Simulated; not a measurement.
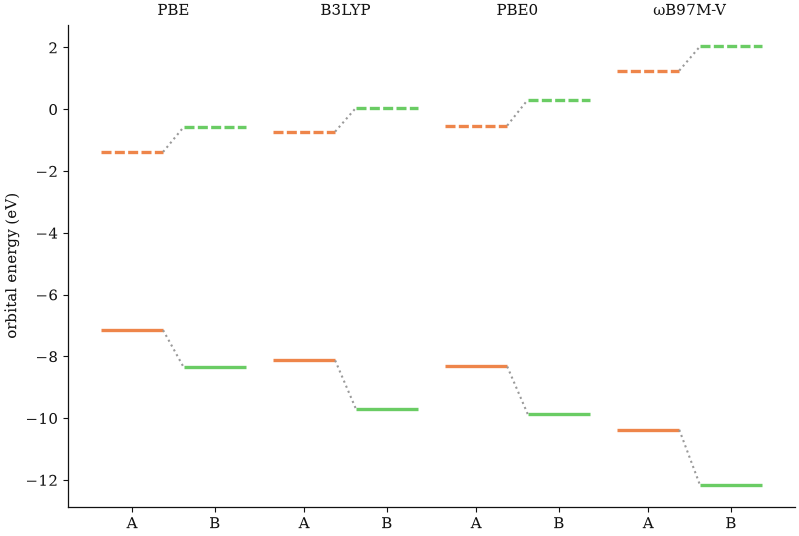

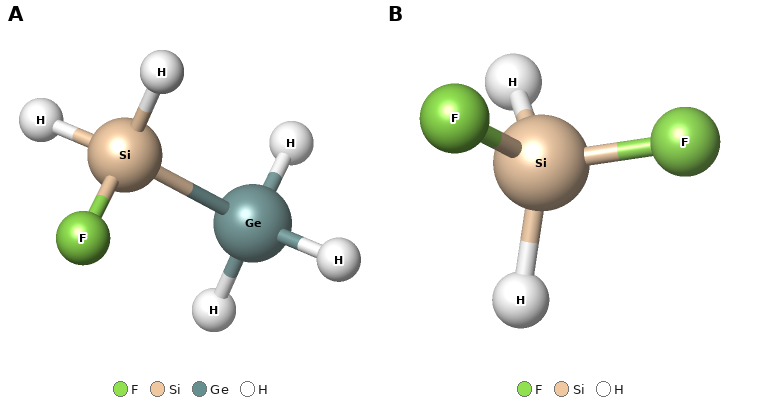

One change: A, GeSiH₅F (SMILES F[SiH2][GeH3]), becomes B, SiH₂F₂ (SMILES F[SiH2]F). GeH₃ on Si is replaced by F. HOMO (solid) and LUMO (dashed) computed in def2-TZVPP at PBE0-D4/def2-TZVP geometries, both minima by their frequencies, gas phase. Empty levels above zero depend strongly on the basis.

Q: What does the change do to HOMO and LUMO?

A: PBE: the HOMO falls by 1.21 eV, the LUMO rises by 0.81 eV, and the separation goes from 5.77 to 7.78 eV. B3LYP: the HOMO falls by 1.56 eV, the LUMO rises by 0.76 eV, and the separation goes from 7.41 to 9.73 eV. PBE0: the HOMO falls by 1.55 eV, the LUMO rises by 0.84 eV, and the separation goes from 7.80 to 10.19 eV. ωB97M-V: the HOMO falls by 1.78 eV, the LUMO rises by 0.78 eV, and the separation goes from 11.63 to 14.19 eV.

Q: Do the functionals agree on the effect?

A: They agree on the direction for both levels; the HOMO shift lies between −1.78 and −1.21 eV and the LUMO shift between 0.76 and 0.84 eV, while the separations themselves differ by up to 6.4 eV between functionals.
